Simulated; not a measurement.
# interstitial Li in Si: molecular dynamics, part 2 of 3

The plan is to see whether the interstitial stays in its void or moves on. The start is relaxed first. Runs: 210 steps of 1 fs under a Nosé-Hoover thermostat at 1500 K; 150 steps of 1 fs under a Langevin thermostat at 2100 K. The host cell (diamond) has 16 atoms; the extra atom is the last.

DFT PBE+D3(BJ), plane waves, PAW, scalar-relativistic, collinear spin. The steps go on from the part before.

### Step 6. The trajectory

One step in 16; energies are changes from step 0; msd is the mean square displacement from the start, the centre of mass held:

```tsv
time (fs)	T (K)	potential energy change (meV/atom)	conserved energy change (meV/atom)	msd Si (Å²)	msd Li (Å²)
0.0	1500	0.0	0.00	0.000	0.000
16.0	744	92.2	0.13	0.025	0.069
32.0	788	87.3	0.05	0.060	0.197
48.0	562	115.9	0.10	0.100	0.175
64.0	507	123.9	0.07	0.130	0.087
80.0	341	145.7	0.10	0.140	0.109
96.0	575	119.2	0.09	0.125	0.057
112.0	860	89.0	0.06	0.099	0.029
128.0	827	98.2	0.10	0.078	0.045
144.0	1063	76.1	0.05	0.062	0.035
160.0	872	105.7	0.11	0.062	0.014
176.0	1032	92.7	0.05	0.069	0.031
192.0	697	138.6	0.12	0.082	0.135
208.0	995	107.2	0.07	0.085	0.201
210.0	1003	106.9	0.07	0.086	0.204
```

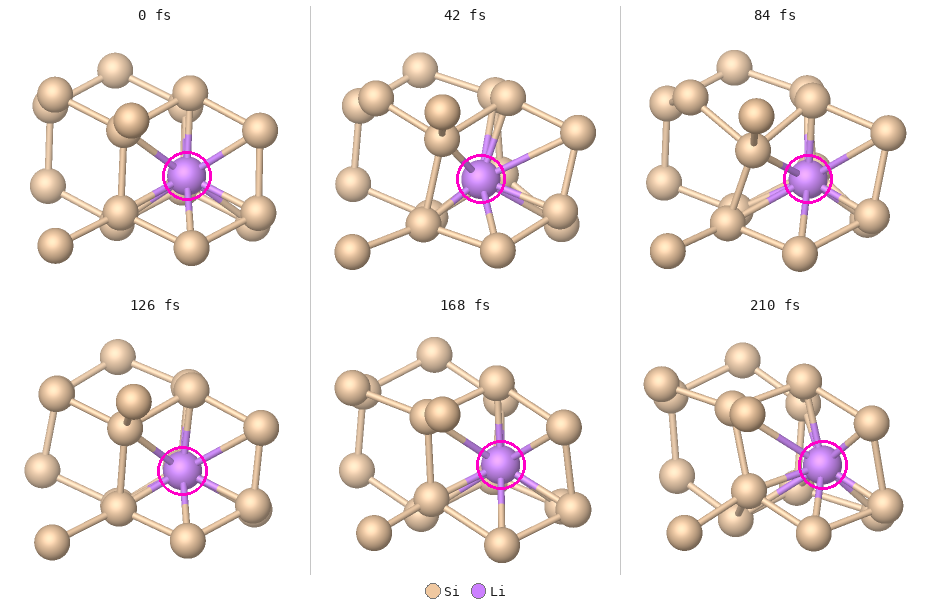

Six frames of the run, seen from a free direction. Each atom of the cell is drawn once, at one copy chosen for all pictures, so bonds across the cell's faces may be missing. Atoms are followed across the cell's faces. Sticks are the contacts of the first frame, kept unless stretched by 40 %.

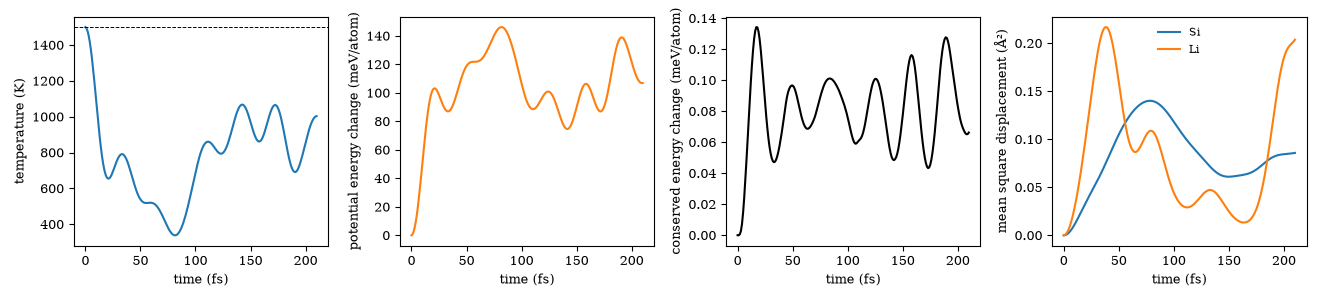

Traces against time; each panel has its own scale. The dashed line is the set temperature.

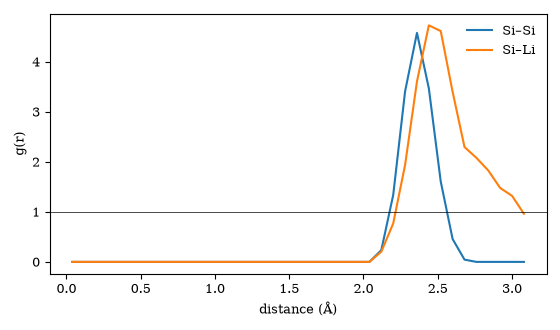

Pair distribution functions over the second half of the run, in bins of 0.08 Å, lightly smoothed, out to 3.1 Å.

First peaks of g(r) that rise above 1 (not always the tallest), and, where a minimum follows, the mean number of second-named atoms round a first-named one up to the next minimum:

```tsv
pair	peak (Å)	height	minimum (Å)	neighbours
Si–Si	2.36	4.6	2.76	4.0
Si–Li	2.44	4.7	-	-
```

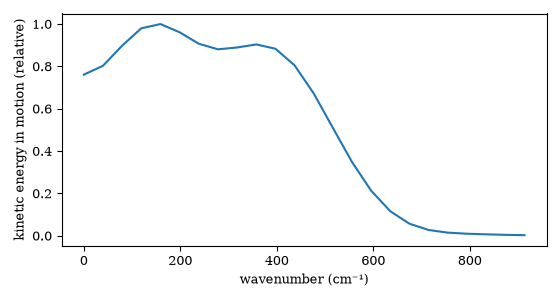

Power spectrum of the mass-weighted velocities; a run of 210 fs resolves no finer than about 320 cm⁻¹.

Maxima of the velocity power spectrum (cm⁻¹, relative height; resolution about 320 cm⁻¹): 160 (100), 360 (90).

### Step 7. Frames from the trajectory

Extended XYZ, with forces in eV/Å:

```xyz
17
Lattice="0.000 5.430 5.430 5.430 0.000 5.430 5.430 5.430 0.000" Properties=species:S:1:pos:R:3:forces:R:3 pbc="T T T" time_fs=35.0 T=786 dE=1.4912
Si   -0.040    0.014   -0.061   -0.142   -0.145   -0.816
Si    1.393    1.223    1.258    0.288    0.266    0.371
Si    2.706    2.643   -0.027    0.991    0.056   -0.475
Si    4.160    3.996    1.272   -0.319    0.141    0.187
Si    2.741    0.081    2.837   -0.304    0.304   -0.487
Si    3.954    1.525    4.173    0.553   -0.045    0.505
Si    5.376    2.618    2.654    0.248   -0.791   -0.597
Si    6.864    3.920    3.878   -0.232   -0.092    0.724
Si    0.236    2.807    2.494   -0.388    0.205    0.791
Si    1.467    4.203    3.970   -0.264   -0.197    0.496
Si    3.130    5.364    2.856   -0.958    0.090   -0.922
Si    4.436    6.924    4.083   -0.505   -0.128    0.140
Si    2.523    2.801    5.549   -0.244   -0.361   -0.408
Si    4.049    4.199    6.914    0.246   -0.782   -1.024
Si    5.333    5.066    5.173    0.237    1.027    0.710
Si    6.596    6.411    6.756    0.552    0.103    0.035
Li    8.176    7.699    7.809    0.242    0.350    0.771
17
Lattice="0.000 5.430 5.430 5.430 0.000 5.430 5.430 5.430 0.000" Properties=species:S:1:pos:R:3:forces:R:3 pbc="T T T" time_fs=70.0 T=448 dE=2.2397
Si   -0.111    0.026   -0.258    0.422    0.365    1.640
Si    1.410    1.304    1.203    0.076   -0.174    0.313
Si    2.891    2.587   -0.153   -1.142    0.476    1.158
Si    4.211    3.945    1.194    0.087    0.263    0.301
Si    2.725    0.145    2.906   -0.279   -0.284   -0.748
Si    3.947    1.673    4.364   -0.364   -0.579   -1.399
Si    5.388    2.351    2.520   -0.109    0.961    0.921
Si    6.815    3.834    3.918   -0.527    0.719   -0.027
Si    0.256    2.949    2.539   -0.225   -0.516   -0.648
Si    1.457    4.244    4.040    0.577    0.170   -0.627
Si    3.056    5.429    2.685    0.404   -0.569    0.492
Si    4.656    7.106    4.212   -0.080   -1.385   -0.821
Si    2.242    2.744    5.664    0.835   -0.368    0.085
Si    3.945    4.098    6.825   -0.159    0.497    0.095
Si    5.305    5.130    5.205    0.609   -0.303    0.376
Si    6.701    6.197    6.808   -0.033    0.757   -0.411
Li    8.289    7.832    8.246   -0.090   -0.031   -0.701
17
Lattice="0.000 5.430 5.430 5.430 0.000 5.430 5.430 5.430 0.000" Properties=species:S:1:pos:R:3:forces:R:3 pbc="T T T" time_fs=105.0 T=804 dE=1.5916
Si   -0.028    0.143   -0.026   -0.030   -0.298   -1.132
Si    1.425    1.383    1.260   -0.107    0.109    0.097
Si    2.829    2.666   -0.034    0.540    0.119   -1.085
Si    4.299    3.953    1.236   -0.058   -0.077    0.085
Si    2.611    0.081    2.757   -0.095   -0.362    0.466
Si    3.844    1.557    4.157   -0.050   -0.835    0.560
Si    5.398    2.394    2.631    0.440    0.267   -0.132
Si    6.682    3.919    3.956    1.034   -0.503   -0.183
Si    0.188    2.951    2.453   -0.217    0.225    0.749
Si    1.489    4.243    4.022   -0.261    0.220    0.085
Si    3.182    5.408    2.663   -0.531   -0.456    0.879
Si    4.640    6.884    4.059   -1.254    0.051    0.057
Si    2.250    2.643    5.669    1.076    0.795   -1.694
Si    3.831    4.118    6.714    0.272   -0.059    0.069
Si    5.421    5.131    5.397   -0.443    0.331   -0.320
Si    6.821    6.260    6.783   -0.071    0.692    1.074
Li    8.334    7.946    8.139   -0.246   -0.219    0.426
17
Lattice="0.000 5.430 5.430 5.430 0.000 5.430 5.430 5.430 0.000" Properties=species:S:1:pos:R:3:forces:R:3 pbc="T T T" time_fs=140.0 T=1056 dE=1.2781
Si    0.006    0.133   -0.052    0.606    0.159    0.517
Si    1.421    1.549    1.335   -0.427   -0.343   -0.714
Si    2.887    2.748   -0.134    0.535   -0.646    1.084
Si    4.384    3.967    1.302   -0.580    0.039   -0.439
Si    2.478   -0.093    2.654    0.310    0.817   -0.472
Si    3.847    1.191    4.035    0.947    0.396   -0.453
Si    5.457    2.510    2.748   -0.595   -0.359    0.343
Si    6.779    3.936    4.046   -0.937    0.349    0.622
Si    0.018    2.955    2.597   -0.083   -0.421    0.073
Si    1.402    4.272    3.996   -0.768   -0.693    0.485
Si    3.112    5.177    2.841   -0.675    1.076   -1.365
Si    4.339    6.734    4.001    0.773    0.208    0.929
Si    2.599    2.701    5.236   -0.719   -0.451    1.522
Si    3.836    4.122    6.655    0.859   -0.235   -0.339
Si    5.491    5.264    5.478    0.155    0.788    0.190
Si    6.862    6.579    6.952    0.257   -1.068   -1.833
Li    8.188    7.898    8.175    0.341    0.384   -0.151
17
Lattice="0.000 5.430 5.430 5.430 0.000 5.430 5.430 5.430 0.000" Properties=species:S:1:pos:R:3:forces:R:3 pbc="T T T" time_fs=175.0 T=1048 dE=1.5359
Si    0.115    0.129    0.061   -0.465   -0.444   -0.908
Si    1.354    1.669    1.292   -0.169   -0.744    0.619
Si    2.991    2.711    0.028   -0.941    0.260   -0.583
Si    4.338    4.006    1.321   -0.148    0.441    1.161
Si    2.445   -0.104    2.458    0.332   -0.110    0.435
Si    4.052    0.988    3.803   -0.336    0.388    1.140
Si    5.434    2.540    2.857    0.994    0.700   -0.911
Si    6.716    4.027    4.293    0.723   -0.356   -1.087
Si   -0.166    2.787    2.773    0.468   -0.218   -1.105
Si    1.216    4.014    4.069    1.195    0.819    0.424
Si    2.710    5.246    2.632    1.080   -0.303    0.844
Si    4.208    6.639    4.136   -1.207   -0.092   -1.152
Si    2.782    2.591    5.157    0.408    0.052   -0.209
Si    4.103    4.080    6.519   -0.650   -0.080    0.546
Si    5.587    5.583    5.562   -0.542   -1.243   -0.373
Si    7.029    6.756    6.737   -0.508    0.916    0.775
Li    8.212    8.227    8.132   -0.234    0.013    0.384
17
Lattice="0.000 5.430 5.430 5.430 0.000 5.430 5.430 5.430 0.000" Properties=species:S:1:pos:R:3:forces:R:3 pbc="T T T" time_fs=210.0 T=1003 dE=1.8170
Si    0.076   -0.051    0.035    0.126    0.104   -0.241
Si    1.271    1.552    1.365    0.414   -1.547   -1.129
Si    2.801    2.752    0.117    0.740    0.086   -0.036
Si    4.220    4.162    1.586   -0.509   -0.558   -1.152
Si    2.551   -0.115    2.408    0.622    0.314    0.844
Si    4.166    1.021    3.813    0.951   -0.281   -0.764
Si    5.639    2.706    2.728   -1.369   -0.047    1.139
Si    6.804    4.116    4.256   -0.168    0.501   -0.363
Si   -0.175    2.585    2.700    0.133    0.714    1.341
Si    1.403    3.859    4.137   -0.851    0.206   -0.486
Si    2.510    5.341    2.663   -0.382   -0.346   -0.569
Si    3.846    6.517    4.012    1.553    1.179    1.749
Si    3.096    2.530    5.077   -1.192    0.845    0.929
Si    4.176    3.977    6.561    0.086    0.704    0.147
Si    5.529    5.607    5.492   -0.723    0.018   -0.362
Si    6.991    7.060    6.686    0.343   -1.503   -0.826
Li    8.247    8.402    8.380    0.226   -0.389   -0.222
```

On run 1: Against a set 1500 K the second half averages 899 K with a spread of 106 K (in equilibrium 17 atoms would scatter by about 306 K, over a far longer run); 101 meV/atom has gone into potential energy, and a thermostat that acts over some 200 fs has not made it up in 210 fs. The conserved energy strays from its start by at most 0.13 meV/atom, 0.1 % of the mean kinetic energy, so a step of 1 fs is short enough over this time. The farthest move is 0.66 Å, against a mean nearest distance of 2.3 Å at the start: no atom has changed site so far. The interstitial Li17 strays up to 0.47 Å from where this run began and ends 0.46 Å from it (the host's drift taken out), so it has kept its site.

### Step 8. Run 2

150 steps of 1 fs under a Langevin thermostat at 2100 K, starting from the last frame of an earlier run, with new velocities.

input.yaml reads:

```yaml
accuracy: low
crystal:
  lattice:
    - [0.0, 5.43, 5.43]
    - [5.43, 0.0, 5.43]
    - [5.43, 5.43, 0.0]
  atoms:
    - { symbol: Si, position: [-0.00839175, 0.0148417, -0.00092061] }
    - { symbol: Si, position: [0.1516085, 0.09984718, 0.13423768] }
    - { symbol: Si, position: [0.00625044, 0.01534498, 0.50054094] }
    - { symbol: Si, position: [0.14068152, 0.15143847, 0.62576661] }
    - { symbol: Si, position: [-0.02368986, 0.46722429, 0.00258942] }
    - { symbol: Si, position: [0.06156585, 0.64066933, 0.12652565] }
    - { symbol: Si, position: [-0.01887923, 0.52127462, 0.5171589] }
    - { symbol: Si, position: [0.14443202, 0.63941824, 0.61354164] }
    - { symbol: Si, position: [0.50283026, -0.00551492, -0.02669189] }
    - { symbol: Si, position: [0.60706408, 0.1548054, 0.10357884] }
    - { symbol: Si, position: [0.50591192, -0.01540679, 0.47775169] }
    - { symbol: Si, position: [0.61541235, 0.12341708, 0.58485151] }
    - { symbol: Si, position: [0.41533605, 0.51964695, 0.0505529] }
    - { symbol: Si, position: [0.58588681, 0.62245519, 0.14655633] }
    - { symbol: Si, position: [0.51289818, 0.49853414, 0.51979696] }
    - { symbol: Si, position: [0.62199957, 0.60928854, 0.67826512] }
    - { symbol: Li, position: [0.78593461, 0.75728027, 0.76142716], spin: 1.0 }
magnetization:
  spin_polarized: true
basis:
  ecutwfc: 420.0
kpoints:
  mp_grid: { grid: [2, 2, 2] }
hamiltonian:
  xc: pbe
  dispersion: d3bj
  pseudopotentials: { kind: paw, paw: { folder: soft_1 } }
scf:
  occupations: { method: fermi_dirac, width: 0.02 }
  lower_state_search: "off"
md:
  timestep: 1
  n_steps: 150
  ensemble: nvt_langevin
  temperature: 2100.0
  initial_velocities: maxwell_boltzmann
  seed: 536782
  friction: 0.01
```

Run with:

```console
$ dft run input.yaml --threads 1 --pin off --max-ram 3072MiB --backend cpu --events-out ev --progress --plain --runs-dir out
```

Log, cut to the lines that bear on the results:

```text
Warning: md: disabling space-group detection — thermal motion breaks the input geometry's symmetry, so no spatial operation reduces the k-mesh or symmetrises the density; time reversal is kept, so that k and −k are solved as one point where they differ and the mesh holds both, and exact [...]
Warning: RAYON_NUM_THREADS=1 ignored (pool sized by the plan → 1); use --threads N
[...]
Pseudopotentials: kind: paw
Pseudopotential: Si, paw, valence charge 4, recommended cutoff 420 eV (normal), <dir>
Pseudopotential: Li, paw, valence charge 3, recommended cutoff 420 eV (normal), <dir>
Functional definition: PBE
[...]
Crystal: 17 atoms, lattice volume = 320.206 Å³
[...]
WARN: the starting moments were not kept: the SCF closed with an absolute magnetisation of 1.2e-5 μB, where they sum to 1 μB in size (1 site). That is at most 0.1 of that sum. Measured as dr2_m measures the in/out step, that magnetisation stands 3.0e-12 eV from none, at or under the [...]
md step     0: t =     0.00 fs  T =  1976.5 K  F+E_penalty+E_count = -10379.45733661 eV  E_kin = 4.343136 eV  (14 SCF iters)
[...]
Starting moments: Σ|m| = 1 μB on 1 of 17 sites; this step starts from the density that it was given
[...]
SCF iter   1: F=—  HF=-10379.406078 eV  |F-HF|=—  |Δ(HF+E_count)|=         —  Δρ=8.04e-4 (↑7.75e-4 ↓8.04e-4)  dr2=7.04e-3  dr2_m=7.06e-4  M=-0.000 μB ∫|m|=0.003 μB  β_m=0.30  ethr=7.93e-6  ⟨swp⟩=5.5  Hψ=4561  notcnv=0  defer=1
```

### Step 9. More of the same log: dynamics from the last frame of the run before

The log, continued, cut to the lines that bear on the results:

```text
[...]
spin=Collinear: Resta preconditioning applied to the charge; magnetization (m = ρ↑ − ρ↓) channel mixes plain (no charge-response kernel on spin).
SCF iter   2: F=—  HF=-10379.406413 eV  |F-HF|=—  |Δ(HF+E_count)|=   3.35e-4  Δρ=5.84e-4 (↑5.62e-4 ↓5.84e-4)  dr2=2.99e-3  dr2_m=4.01e-4  M=-0.000 μB ∫|m|=0.002 μB  β_m=0.62  ethr=7.93e-6  ⟨swp⟩=1.6  Hψ=826  notcnv=0
[...]
md step     1: t =     1.00 fs  T =  2069.1 K  F+E_penalty+E_count = -10379.40722575 eV  E_kin = 4.546757 eV  (7 SCF iters)
[...]
WARN: dispersion: an atom stands within reach of a switch of its C6 between two reference coordination numbers of its element: through that C6 alone, e_disp changes by 0.025 eV or more while the distances to its neighbours run over a stretch of 0.05 Å that contains this geometry (sites [...]
--- Forces (eV/Å), atoms counted from 1 ---
  atom   1  Si     1.77260301     1.81100100    -1.68403022
  atom   2  Si    -0.44778088    -0.22414305     0.73368339
  atom   3  Si    -0.08287971     0.83662053    -0.54844451
  atom   4  Si    -2.14871919     0.86116925    -1.12485193
  atom   5  Si    -0.91214001     0.69117993    -0.71553468
  atom   6  Si    -0.73272668    -1.22549503     1.70967914
  atom   7  Si     2.35123627    -0.38499387     1.26494819
  atom   8  Si     0.30089541    -0.60073249     1.05586333
[...]
--- MD trajectory: 150 steps, t = 0.0 → 150.0 fs ---
  final state: T = 1691.1 K   F+E_penalty+E_count = -10376.63727916 eV   E_kin = 3.716142 eV
```

It took 26 min on 1 thread of Intel Xeon Platinum 8488C (Sapphire Rapids), shared host; peak memory 0.76 GiB.

### Step 10. The trajectory

One step in 6; energies are changes from step 0; msd is the mean square displacement from the start, the centre of mass held:

```tsv
time (fs)	T (K)	potential energy change (meV/atom)	msd Li (Å²)	msd Si (Å²)
0.0	1976	0.0	0.000	0.000
6.0	1611	44.0	0.001	0.006
12.0	1248	111.1	0.006	0.020
18.0	1121	136.0	0.026	0.036
24.0	1175	99.8	0.057	0.051
30.0	1644	64.6	0.111	0.064
36.0	2001	64.9	0.227	0.081
42.0	1826	84.6	0.432	0.101
48.0	2013	83.2	0.681	0.122
54.0	1980	76.2	0.872	0.142
60.0	2169	55.0	1.046	0.160
66.0	1976	55.2	1.205	0.184
72.0	1610	81.4	1.281	0.216
78.0	1469	110.8	1.344	0.250
84.0	1595	130.2	1.343	0.289
90.0	1497	141.1	1.397	0.333
96.0	1490	131.2	1.439	0.374
102.0	1387	121.9	1.433	0.409
108.0	1204	138.7	1.323	0.434
114.0	1268	169.8	1.185	0.453
120.0	1341	188.9	1.083	0.471
126.0	1289	197.9	0.949	0.486
132.0	1428	187.9	0.756	0.488
138.0	1492	187.7	0.625	0.496
144.0	1464	183.2	0.656	0.503
150.0	1691	165.9	0.757	0.501
```

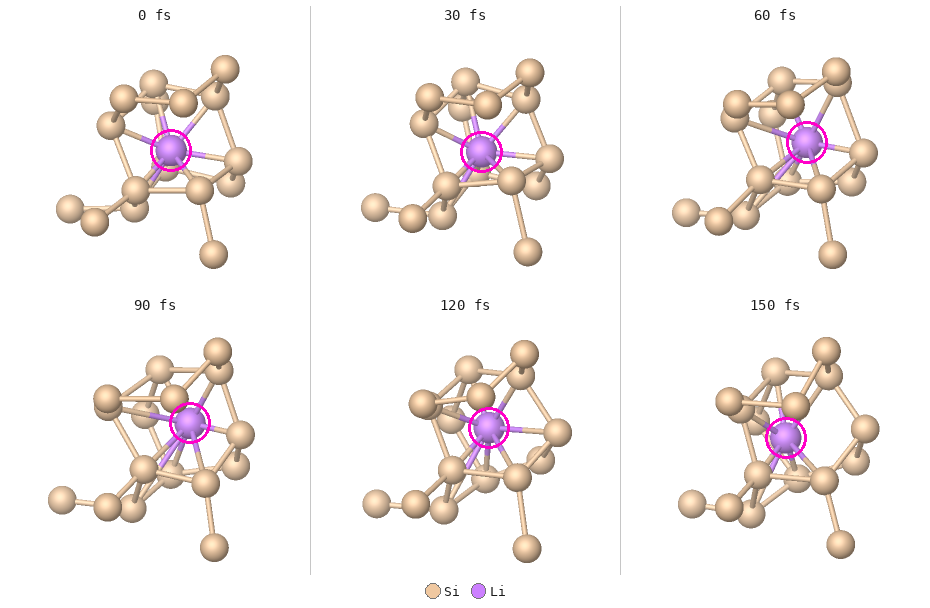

The system at six times, viewed slightly off an axis. Each atom of the cell is drawn once, at one copy chosen for all pictures, so bonds across the cell's faces may be missing. Atoms are followed across the cell's faces. Sticks are the contacts of the first frame, kept unless stretched by 40 %.

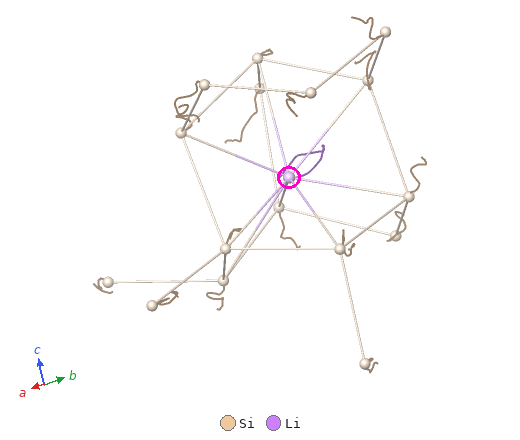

The track of every atom over the whole run, drawn from its starting place (pale balls).

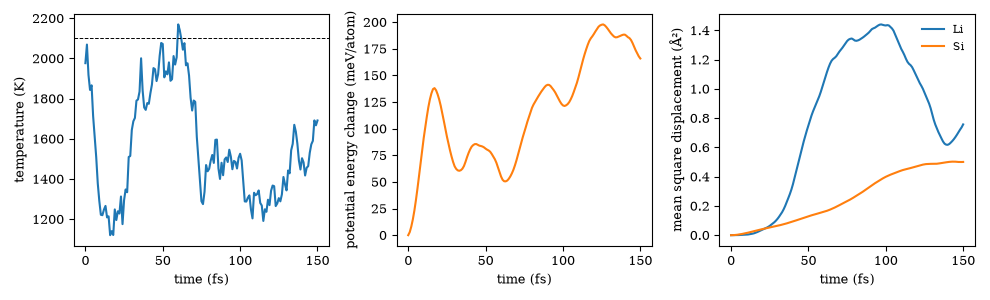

Traces against time; each panel has its own scale. The dashed line is the set temperature.

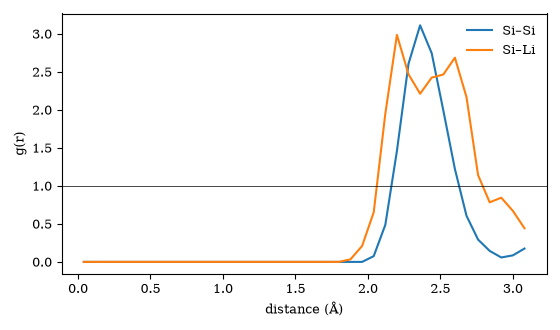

Pair distribution functions over the second half of the run, in bins of 0.08 Å, lightly smoothed, out to 3.1 Å.

First peaks of g(r) that rise above 1 (not always the tallest), and, where a minimum follows, the mean number of second-named atoms round a first-named one up to the next minimum:

```tsv
pair	peak (Å)	height	minimum (Å)	neighbours
Si–Si	2.36	3.1	-	-
Si–Li	2.20	3.0	-	-
```

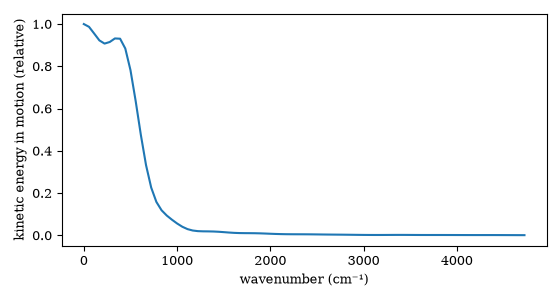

Power spectrum of the mass-weighted velocities; a run of 150 fs resolves no finer than about 440 cm⁻¹.

Maxima of the velocity power spectrum (cm⁻¹, relative height; resolution about 440 cm⁻¹): 330 (93).

(Part 2 of 3 ends here.)
